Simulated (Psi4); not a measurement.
# Polarizability calculation of SiSbH$_{5}$

SiSbH$_{5}$ (SbH2(SiH3)), SMILES [H][Sb]([H])[SiH3], computed with HF/def2-TZVPD, RHF, core potentials def2 (Psi4 1.11).

The geometry comes from this level: GFN2-xTB.

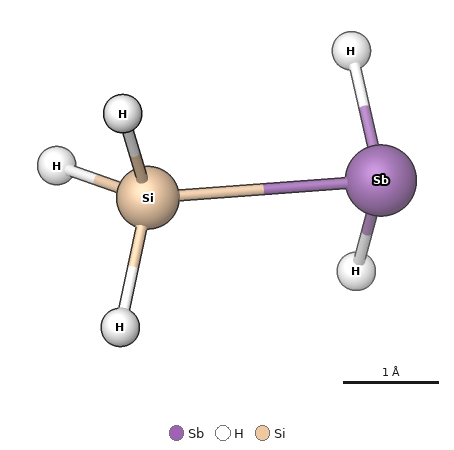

**Figure 1.** The structure as given in the input (ball-and-stick view, seen at a tilt). Sticks mark near contacts.

## Input file (run.py)
```python
import psi4

psi4.set_memory('1600 MB')
psi4.set_num_threads(1)
psi4.core.set_output_file('run.log', False)

molecule = psi4.geometry("""
0 1
Sb     1.12977276     2.07563738     2.18393758
H      3.72527380     1.97997944     0.31830547
H     -0.11410166     4.24543981     0.19212846
Si    -0.85360819    -1.48237676    -0.33312092
H     -0.93552782    -1.15630452    -3.07328049
H     -3.45615790    -1.82900922     0.53105084
H      0.50434901    -3.83334724     0.18097907
units au
symmetry c1
""")

psi4.set_options({
    'basis': 'def2-TZVPD',
    'puream': True,
    'scf_type': 'pk',
})

e_tot, wfn = psi4.properties('hf', properties=['dipole_polarizabilities'], return_wfn=True)
print(f'total energy {e_tot:.8f} hartree = {e_tot * 27.211386:.5f} eV')
```

Run on 1 thread of AMD EPYC (Zen 5), 16 GiB of memory available, shared host.

Run as:
```bash
python run.py
```

## Output
```
=> Loading Basis Set <=

    Name: DEF2-TZVPD
    Role: ORBITAL
    Keyword: BASIS

    !!!  WARNING: ECP capability is in beta. Please check occupations closely.  !!!

         ---------------------------------------------------------
                                   SCF
                              RHF Reference
                        1 Threads,   1525 MiB Core
         ---------------------------------------------------------

  ==> Geometry <==

    Molecular point group: c1
    Full point group: C1

    Geometry (in Bohr), charge = 0, multiplicity = 1:

       Center              X                  Y                   Z               Mass
    ------------   -----------------  -----------------  -----------------  -----------------
         SB           0.399300607216     0.718553005187     0.541125705921   120.903812000000
         H            2.994801647216     0.622895065187    -1.324506404079     1.007825032230
         H           -0.844573812784     2.888355435187    -1.450683414079     1.007825032230
         SI          -1.584080342784    -2.839461134813    -1.975932794079    27.976926534650
         H           -1.665999972784    -2.513388894813    -4.716092364079     1.007825032230
         H           -4.186630052784    -3.186093594813    -1.111761034079     1.007825032230
         H           -0.226123142784    -5.190431614813    -1.461832804079     1.007825032230

  Running in c1 symmetry.

  Rotational constants: A =      1.49163  B =      0.09800  C =      0.09795 [cm^-1]
  Rotational constants: A =  44717.98896  B =   2937.96693  C =   2936.39209 [MHz]
  Nuclear repulsion =  114.304991696554737

  Charge       = 0
  Multiplicity = 1
  Electrons    = 42
  Nalpha       = 21
  Nbeta        = 21

  ==> Algorithm <==

  SCF Algorithm Type is PK.
  DIIS enabled.
  MOM disabled.
  Fractional occupation disabled.
  Guess Type is SAD.
  Energy threshold   = 1.00e-06
  Density threshold  = 1.00e-06
  Integral threshold = 1.00e-12

  ==> Primary Basis <==

  Basis Set: DEF2-TZVPD
    Blend: DEF2-TZVPD
    Number of shells: 58
    Number of basis functions: 144
    Number of Cartesian functions: 160
    Spherical Harmonics?: true
    Max angular momentum: 3

  Core potential: DEF2-TZVPD
    Number of shells: 4
    Number of ECP primitives: 18
    Number of ECP core electrons: 28
    Max angular momentum: 3

  ==> Integral Setup <==

  Using in-core PK algorithm.
   Calculation information:
      Number of atoms:                   7
      Number of AO shells:              58
      Number of primitives:             95
      Number of atomic orbitals:       160
      Number of basis functions:       144

      Integral cutoff                 1.00e-12
      Number of threads:                 1

  Performing in-core PK
  Using 109004040 doubles for integral storage.
  We computed 1363222 shell quartets total.
  Whereas there are 1464616 unique shell quartets.

  ==> DiskJK: Disk-Based J/K Matrices <==

    J tasked:                  Yes
    K tasked:                  Yes
    wK tasked:                  No
    Memory [MiB]:             1144
    Schwarz Cutoff:          1E-12

  Minimum eigenvalue in the overlap matrix is 2.5727601669E-04.
  Reciprocal condition number of the overlap matrix is 3.2843998606E-05.
    Using symmetric orthogonalization.

  ==> Pre-Iterations <==

  SCF Guess: Superposition of Atomic Densities via on-the-fly atomic UHF (no occupation information).

   -------------------------
    Irrep   Nso     Nmo
   -------------------------
     A        144     144
   -------------------------
    Total     144     144
   -------------------------

  ==> Iterations <==

                        Total Energy        Delta E     RMS |[F,P]|

   @RHF iter SAD:  -529.20614436720939   -5.29206e+02   0.00000e+00
   @RHF iter   1:  -530.90659505651479   -1.70045e+00   4.18680e-03 DIIS/ADIIS
   @RHF iter   2:  -531.06658280757790   -1.59988e-01   2.18065e-03 DIIS/ADIIS
   @RHF iter   3:  -531.09616209075421   -2.95793e-02   2.27491e-04 DIIS/ADIIS
   @RHF iter   4:  -531.09775699487591   -1.59490e-03   7.38673e-05 DIIS
   @RHF iter   5:  -531.09797245089737   -2.15456e-04   1.87161e-05 DIIS
   @RHF iter   6:  -531.09798332761443   -1.08767e-05   5.50206e-06 DIIS
   @RHF iter   7:  -531.09798414226179   -8.14647e-07   1.45797e-06 DIIS
   @RHF iter   8:  -531.09798421803259   -7.57708e-08   3.84524e-07 DIIS
  Energy and wave function converged.

  ==> Post-Iterations <==

    Orbital Energies [Eh]
    ---------------------

    Doubly Occupied:

       1A    -68.772866     2A     -6.515161     3A     -6.125041
       4A     -4.585605     5A     -4.584672     6A     -4.580580
       7A     -4.231095     8A     -4.230910     9A     -4.230763
      10A     -1.617595    11A     -1.616082    12A     -1.612050
      13A     -1.610852    14A     -1.607858    15A     -0.775994
      16A     -0.686765    17A     -0.497389    18A     -0.494043
      19A     -0.455172    20A     -0.410076    21A     -0.347853

    Virtual:

      22A      0.058832    23A      0.064822    24A      0.080447
      25A      0.108527    26A      0.116074    27A      0.121529
      28A      0.135832    29A      0.137312    30A      0.141907
      31A      0.144143    32A      0.152558    33A      0.162539
      34A      0.172707    35A      0.176534    36A      0.191182
      37A      0.218855    38A      0.228356    39A      0.243908
      40A      0.251157    41A      0.264041    42A      0.293743
      43A      0.302329    44A      0.304431    45A      0.316680
      46A      0.319564    47A      0.331479    48A      0.339285
      49A      0.348153    50A      0.371012    51A      0.374005
      52A      0.379437    53A      0.422803    54A      0.432472
      55A      0.444642    56A      0.450415    57A      0.466360
      58A      0.486723    59A      0.497657    60A      0.507496
      61A      0.507717    62A      0.520326    63A      0.520918
      64A      0.551910    65A      0.565503    66A      0.601510
      67A      0.616539    68A      0.630404    69A      0.633121
      70A      0.646618    71A      0.682538    72A      0.713842
      73A      0.714574    74A      0.796797    75A      0.833875
      76A      0.846652    77A      0.885241    78A      1.012098
      79A      1.021883    80A      1.033759    81A      1.044963
      82A      1.078140    83A      1.122991    84A      1.163985
      85A      1.219621    86A      1.260665    87A      1.295601
      88A      1.309151    89A      1.327145    90A      1.340082
      91A      1.373223    92A      1.411744    93A      1.421405
      94A      1.426048    95A      1.438960    96A      1.506836
      97A      1.559004    98A      1.581778    99A      1.593512
     100A      1.600502   101A      1.625400   102A      1.642276
     103A      1.666291   104A      1.674879   105A      1.768067
     106A      1.774382   107A      1.911931   108A      2.041973
     109A      2.077609   110A      2.129178   111A      2.157531
     112A      2.200865   113A      2.204195   114A      2.283897
     115A      2.293539   116A      2.298417   117A      2.303657
     118A      2.522385   119A      2.654103   120A      2.700202
     121A      2.732895   122A      2.763683   123A      2.789215
     124A      2.826186   125A      2.835925   126A      2.845009
     127A      2.885110   128A      2.977901   129A      2.993001
     130A      3.123554   131A      3.211251   132A      3.237907
     133A      3.282917   134A      3.291396   135A      4.237417
     136A      6.887786   137A      6.890293   138A      6.989367
     139A     11.239983   140A     39.933147   141A     39.965606
     142A     39.985828   143A     40.956947   144A    113.484251

    Final Occupation by Irrep:
              A
    DOCC [    21 ]
    NA   [    21 ]
    NB   [    21 ]

  @RHF Final Energy:  -531.09798421803259

   => Energetics <=

    Nuclear Repulsion Energy =            114.3049916965547368
    One-Electron Energy =               -1051.6292409652221522
    Two-Electron Energy =                 406.2262650506348791
    Total Energy =                       -531.0979842180325932

Computation Completed

Properties will be evaluated at   0.000000,   0.000000,   0.000000 [a0]

Properties computed using the HF density matrix

 Multipole Moments:

 ------------------------------------------------------------------------------------
     Multipole            Electronic (a.u.)      Nuclear  (a.u.)        Total (a.u.)
 ------------------------------------------------------------------------------------

 L = 1.  Multiply by 2.5417464519 to convert [e a0] to [Debye]
 Dipole X            :         16.9079101          -16.9217362           -0.0138261
 Dipole Y            :         30.5916240          -30.6044004           -0.0127763
 Dipole Z            :         25.3258445          -25.2820439            0.0438006
 Magnitude           :                                                    0.0476748

 ------------------------------------------------------------------------------------

         ---------------------------------------------------------
                       CPSCF Linear Response Solver
         ---------------------------------------------------------

   ==> Requested Responses <==

    Dipole polarizabilities

   ==> Coupled-Perturbed RHF Solver <==

    Maxiter             =         100
    Convergence         =   1.000E-06
    Number of equations =           3
   -----------------------------------------------------
     Iter   Residual RMS      Max RMS  Remain  Time [s]
   -----------------------------------------------------
    Guess      2.206e+00    2.248e+00       3         1
        1      9.994e-01    1.077e+00       3         2
        2      2.786e-01    2.953e-01       3         3
        3      5.797e-02    6.357e-02       3         4
        4      1.573e-02    1.909e-02       3         5
        5      5.867e-03    7.836e-03       3         7
        6      1.393e-03    1.642e-03       3         8
        7      3.856e-04    4.745e-04       3         9
        8      1.292e-04    1.695e-04       3        10
        9      3.492e-05    4.112e-05       3        11
       10      1.072e-05    1.497e-05       3        12
       11      2.467e-06    3.036e-06       3        13
       12      6.104e-07    7.980e-07       0        14
   -----------------------------------------------------

    Solver has converged.

   ==> Response Properties <==

    => Dipole polarizabilities <=

              X          Y          Z
    ----- ---------- ---------- ----------
      X     69.50670    8.53881    5.30742
      Y      8.53881   79.98057    9.58057
      Z      5.30742    9.58057   71.60203

	total time  =         18 seconds =       0.30 minutes
```

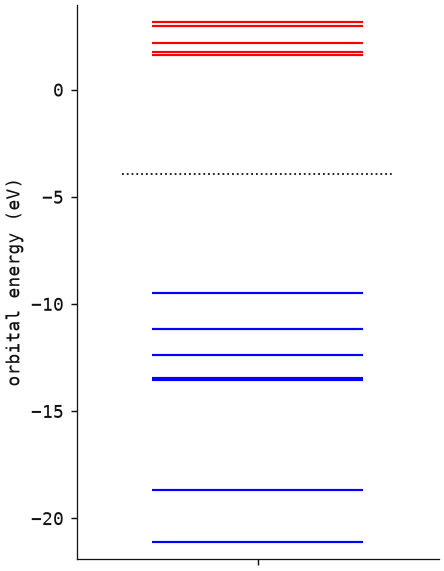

**Figure 2.** Orbital energies near the frontier; the dotted line parts filled from empty levels, and levels within 0.02 eV of each other stand side by side. Highest filled −9.47 eV, lowest empty 1.60 eV, 11.07 eV apart.

## Key numbers

| quantity | value |
| --- | --- |
| outcome | converged |
| total energy | −531.097984 hartree |
| basis functions | 144 |
| HOMO | −9.47 eV |
| LUMO | 1.60 eV |
| dipole moment | 0.12 D |
| wall time | 19 s |
| peak memory | 1 GiB |
